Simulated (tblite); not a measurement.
# C2H6O: geometry relaxation

- system: C2H6O (dimethyl ether), SMILES COC
- method: GFN2-xTB geometry optimisation, gas phase (tblite 0.8.0)

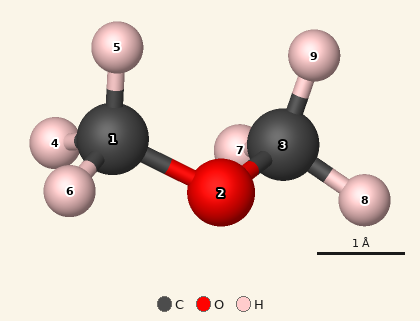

Figure 1. The structure as given in the input (ball-and-stick view, seen at a tilt; atoms are numbered from 1 in the order of the input). Bond lengths as drawn: C–H 1.09 to 1.14 Å and C–O 1.38 to 1.41 Å.

### The input
```
{"job": {"kind": "relax", "xc": "GFN2-xTB", "basis": "xTB"}, "charge": 0, "multiplicity": 1}
C      1.171100     0.071900    -0.030500
O     -0.059600     0.287900    -0.688500
C     -1.157200    -0.046200     0.073300
H      1.324400    -0.969400     0.264300
H      1.342800     0.710200     0.857300
H      1.943900     0.271300    -0.780800
H     -1.198300    -1.107300     0.368900
H     -2.024900     0.170400    -0.629100
H     -1.315100     0.623200     0.942100
```

The first line tells a small driver script what to run in tblite; the rest is the geometry in Å.

Hardware: 1 CPU thread, shared host.

Run as:
```bash
OMP_NUM_THREADS=1 python <driver script> task.json out
```

### Output
```
step      E/eV     max force
  0    -309.78886    2.150
  1    -309.85945    0.383
  2    -309.87005    0.251
  3    -309.87828    0.281
  4    -309.88186    0.174
  5    -309.88385    0.158
  6    -309.88530    0.103
  7    -309.88687    0.124
  8    -309.88902    0.162
  9    -309.89165    0.187
 10    -309.89398    0.145
 11    -309.89537    0.097
 12    -309.89604    0.068
 13    -309.89641    0.051
 14    -309.89657    0.031
 15    -309.89664    0.025
 16    -309.89670    0.024
 17    -309.89676    0.033
 18    -309.89682    0.029
 19    -309.89687    0.023
 20    -309.89692    0.029
 21    -309.89699    0.038
 22    -309.89708    0.041
 23    -309.89716    0.036
 24    -309.89725    0.031
 25    -309.89735    0.029
 26    -309.89743    0.024
 27    -309.89747    0.013
 28    -309.89748    0.004
```

### Trajectory as extended XYZ (Å, eV, eV/Å), 12 of the 29 frames kept, from step=0 to step=28
```
9
Properties=species:S:1:pos:R:3:forces:R:3 step=0 energy=-309.78886
C     1.1711    0.0719   -0.0305    0.5280   0.0760  -0.3570
O    -0.0596    0.2879   -0.6885    1.0420  -0.0340   0.2740
C    -1.1572   -0.0462    0.0733   -1.9920   0.5000  -0.6360
H     1.3244   -0.9694    0.2643   -0.3280  -0.1730   0.1530
H     1.3428    0.7102    0.8573   -0.3090  -0.0830  -0.3400
H     1.9439    0.2713   -0.7808   -0.0860   0.2370   0.1390
H    -1.1983   -1.1073    0.3689    0.1460   0.2720   0.0370
H    -2.0249    0.1704   -0.6291    0.6870  -0.4320   0.7900
H    -1.3151    0.6232    0.9421    0.3120  -0.3620  -0.0600
9
Properties=species:S:1:pos:R:3:forces:R:3 step=3 energy=-309.87828
C     1.1889    0.0654   -0.0346   -0.0460  -0.0630  -0.0560
O    -0.0386    0.2873   -0.6786   -0.0300   0.0320  -0.0960
C    -1.1926   -0.0339    0.0600    0.2780   0.0420  -0.0090
H     1.3081   -0.9780    0.2727   -0.0940  -0.1120   0.0770
H     1.3283    0.7083    0.8422   -0.0740   0.0370  -0.0050
H     1.9487    0.2868   -0.7806    0.0690   0.0970   0.0290
H    -1.1944   -1.0865    0.3684    0.0100   0.0290   0.0240
H    -2.0193    0.1557   -0.6136   -0.1830  -0.0420  -0.0720
H    -1.3020    0.6068    0.9410    0.0700  -0.0190   0.1070
9
Properties=species:S:1:pos:R:3:forces:R:3 step=5 energy=-309.88385
C     1.1909    0.0599   -0.0370   -0.0790   0.0250  -0.0310
O    -0.0360    0.2891   -0.6822    0.0000   0.0210  -0.1570
C    -1.1862   -0.0292    0.0566    0.0210   0.0100  -0.0180
H     1.2985   -0.9854    0.2786   -0.0410   0.0050  -0.0050
H     1.3202    0.7094    0.8376   -0.0410  -0.0080   0.0200
H     1.9541    0.2959   -0.7790    0.0080  -0.0260   0.0900
H    -1.1926   -1.0789    0.3693    0.0480  -0.0630   0.0120
H    -2.0274    0.1497   -0.6132    0.0210  -0.0060   0.0490
H    -1.2944    0.6015    0.9461    0.0640   0.0400   0.0420
9
Properties=species:S:1:pos:R:3:forces:R:3 step=8 energy=-309.88902
C     1.1814    0.0591   -0.0425    0.0090   0.0320   0.0260
O    -0.0362    0.2915   -0.7041   -0.0360  -0.0640   0.1110
C    -1.1774   -0.0254    0.0526   -0.0640  -0.0490   0.0270
H     1.2822   -0.9880    0.2812   -0.0510   0.0960  -0.0730
H     1.3043    0.7081    0.8355   -0.0960  -0.0260  -0.0060
H     1.9611    0.2989   -0.7639    0.0170  -0.0620   0.0200
H    -1.1817   -1.0783    0.3701    0.0860   0.0470  -0.0430
H    -2.0311    0.1444   -0.6044    0.0400   0.0340   0.0700
H    -1.2755    0.6017    0.9524    0.0930  -0.0070  -0.1330
9
Properties=species:S:1:pos:R:3:forces:R:3 step=10 energy=-309.89398
C     1.1696    0.0617   -0.0473    0.0600   0.0020   0.0400
O    -0.0398    0.2895   -0.7225   -0.0050  -0.0340   0.1410
C    -1.1706   -0.0254    0.0506    0.0210  -0.0420   0.0150
H     1.2604   -0.9833    0.2775   -0.0210   0.0010  -0.0410
H     1.2787    0.7051    0.8346   -0.1030   0.0310   0.0320
H     1.9699    0.2958   -0.7444    0.0110  -0.0240  -0.0740
H    -1.1619   -1.0769    0.3680    0.0480   0.0090  -0.0170
H    -2.0325    0.1422   -0.5891   -0.0640   0.0510  -0.0010
H    -1.2466    0.6034    0.9495    0.0530   0.0060  -0.0940
9
Properties=species:S:1:pos:R:3:forces:R:3 step=13 energy=-309.89641
C     1.1687    0.0631   -0.0461    0.0000  -0.0070   0.0090
O    -0.0399    0.2874   -0.7235    0.0250   0.0130  -0.0430
C    -1.1677   -0.0279    0.0496    0.0060   0.0070  -0.0170
H     1.2507   -0.9827    0.2735    0.0290  -0.0340   0.0140
H     1.2601    0.7067    0.8375   -0.0210   0.0150   0.0220
H     1.9732    0.2927   -0.7418   -0.0300   0.0070  -0.0180
H    -1.1503   -1.0779    0.3665   -0.0080  -0.0260   0.0070
H    -2.0369    0.1451   -0.5817   -0.0020   0.0100   0.0100
H    -1.2308    0.6056    0.9428    0.0000   0.0160   0.0160
9
Properties=species:S:1:pos:R:3:forces:R:3 step=15 energy=-309.89664
C     1.1690    0.0627   -0.0452   -0.0090  -0.0050   0.0000
O    -0.0387    0.2876   -0.7247    0.0000  -0.0130  -0.0080
C    -1.1670   -0.0280    0.0488    0.0020   0.0060  -0.0020
H     1.2516   -0.9843    0.2738    0.0230   0.0040   0.0080
H     1.2573    0.7076    0.8389   -0.0080  -0.0100  -0.0040
H     1.9719    0.2928   -0.7431   -0.0210   0.0070   0.0060
H    -1.1498   -1.0790    0.3665   -0.0070   0.0130  -0.0080
H    -2.0376    0.1461   -0.5807    0.0140   0.0030   0.0100
H    -1.2295    0.6064    0.9426    0.0060  -0.0030  -0.0030
9
Properties=species:S:1:pos:R:3:forces:R:3 step=18 energy=-309.89682
C     1.1677    0.0617   -0.0448    0.0040   0.0000  -0.0040
O    -0.0382    0.2854   -0.7270   -0.0110  -0.0230   0.0140
C    -1.1657   -0.0273    0.0481   -0.0050  -0.0040   0.0080
H     1.2548   -0.9850    0.2751    0.0050   0.0090  -0.0010
H     1.2530    0.7069    0.8394   -0.0040  -0.0070  -0.0040
H     1.9688    0.2941   -0.7428    0.0150   0.0120   0.0010
H    -1.1498   -1.0782    0.3655   -0.0060   0.0030  -0.0010
H    -2.0370    0.1475   -0.5786   -0.0100   0.0100  -0.0120
H    -1.2265    0.6068    0.9420    0.0130   0.0010  -0.0010
9
Properties=species:S:1:pos:R:3:forces:R:3 step=20 energy=-309.89692
C     1.1674    0.0610   -0.0448    0.0080   0.0040  -0.0050
O    -0.0385    0.2821   -0.7273    0.0010  -0.0080  -0.0130
C    -1.1657   -0.0272    0.0482   -0.0130  -0.0050   0.0000
H     1.2579   -0.9847    0.2759    0.0010  -0.0050  -0.0040
H     1.2502    0.7058    0.8394    0.0000   0.0060   0.0060
H     1.9676    0.2960   -0.7427    0.0200   0.0110   0.0020
H    -1.1507   -1.0775    0.3648   -0.0160  -0.0200   0.0130
H    -2.0370    0.1493   -0.5783   -0.0090   0.0100  -0.0090
H    -1.2240    0.6071    0.9417    0.0070   0.0080   0.0110
9
Properties=species:S:1:pos:R:3:forces:R:3 step=23 energy=-309.89716
C     1.1678    0.0601   -0.0455    0.0020   0.0040   0.0030
O    -0.0391    0.2728   -0.7296    0.0130   0.0080  -0.0140
C    -1.1675   -0.0278    0.0486    0.0100  -0.0050  -0.0090
H     1.2659   -0.9846    0.2768   -0.0010  -0.0070  -0.0170
H     1.2442    0.7041    0.8398    0.0000   0.0150  -0.0010
H     1.9680    0.3023   -0.7419    0.0020   0.0000   0.0120
H    -1.1567   -1.0784    0.3654   -0.0320  -0.0050   0.0160
H    -2.0381    0.1549   -0.5787    0.0120  -0.0010   0.0210
H    -1.2175    0.6085    0.9420   -0.0050  -0.0080  -0.0100
9
Properties=species:S:1:pos:R:3:forces:R:3 step=25 energy=-309.89735
C     1.1683    0.0598   -0.0460   -0.0020  -0.0010   0.0080
O    -0.0387    0.2662   -0.7327    0.0020  -0.0030   0.0200
C    -1.1677   -0.0288    0.0482    0.0230  -0.0040   0.0000
H     1.2713   -0.9851    0.2757   -0.0020   0.0080  -0.0180
H     1.2395    0.7042    0.8400   -0.0050   0.0040  -0.0120
H     1.9692    0.3072   -0.7399   -0.0050  -0.0040   0.0100
H    -1.1640   -1.0797    0.3675   -0.0180   0.0230  -0.0020
H    -2.0383    0.1592   -0.5774    0.0110  -0.0060   0.0180
H    -1.2126    0.6090    0.9415   -0.0030  -0.0160  -0.0240
9
Properties=species:S:1:pos:R:3:forces:R:3 step=28 energy=-309.89748
C     1.1685    0.0595   -0.0459    0.0000   0.0000   0.0010
O    -0.0381    0.2617   -0.7339   -0.0010  -0.0020   0.0030
C    -1.1668   -0.0296    0.0479    0.0000   0.0020   0.0020
H     1.2749   -0.9851    0.2740    0.0010   0.0000  -0.0020
H     1.2357    0.7047    0.8396   -0.0020   0.0010   0.0000
H     1.9696    0.3101   -0.7381    0.0000  -0.0010   0.0000
H    -1.1698   -1.0794    0.3687    0.0000   0.0020  -0.0030
H    -2.0377    0.1616   -0.5753    0.0000  -0.0030  -0.0020
H    -1.2093    0.6085    0.9399    0.0010   0.0010   0.0020
```

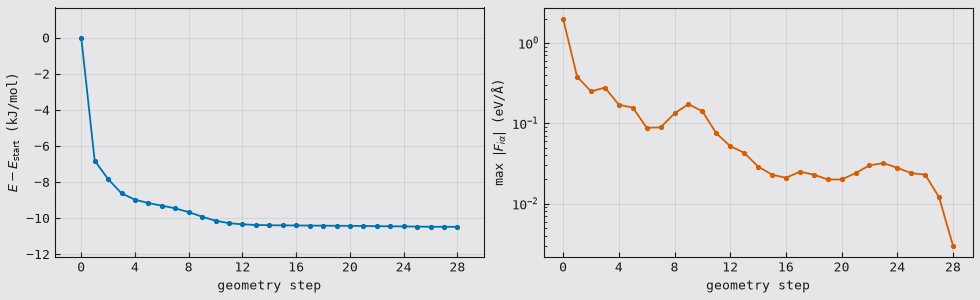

Figure 2. Progress of the relaxation, step by step (steps are counted from 0).

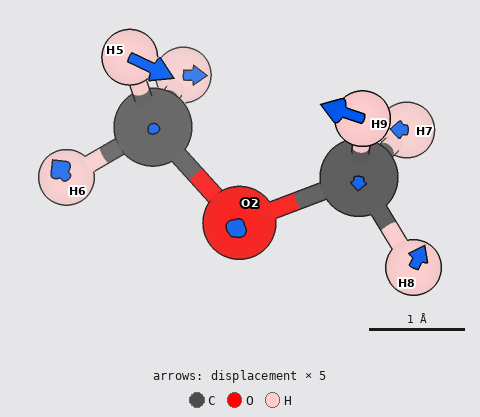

Figure 3. The starting structure with the displacements as blue arrows, magnified 5 times (ball-and-stick view, seen at a tilt). The two geometries are laid on each other by the best rigid fit. The largest moves after the best rigid fit, 0.11 Å, are those of H5 and H9. Largest moves by element: H 0.11 Å, O 0.06 Å, C 0.03 Å. Among the contacts that change: C3–H8 1.137 → 1.088 Å, O2–C3 1.377 → 1.404 Å, C1–H5 1.107 → 1.098 Å, C1–O2 1.412 → 1.404 Å. Among the angles that change: H4–C1–H6 105.0° → 109.5°, O2–C3–H8 102.7° → 106.8°, O2–C1–H5 114.9° → 111.3°. Over 28 geometry steps the energy falls by 10.5 kJ/mol. Largest force component: 2 eV/Å at the start, 0.003 eV/Å at the end. (Atoms are counted from 1 in the order of the input.)

### Key numbers

```json
{"quantity": "outcome", "value": "converged"}
{"quantity": "total energy", "value": "−309.8975 eV"}
{"quantity": "peak memory", "value": "0.19 GiB"}
```

The GFN2-xTB geometry optimisation behind this (9 atoms in its input) took 0.1 s on one thread of Arm Neoverse N1. The machine was shared with other jobs, which can slow a run.
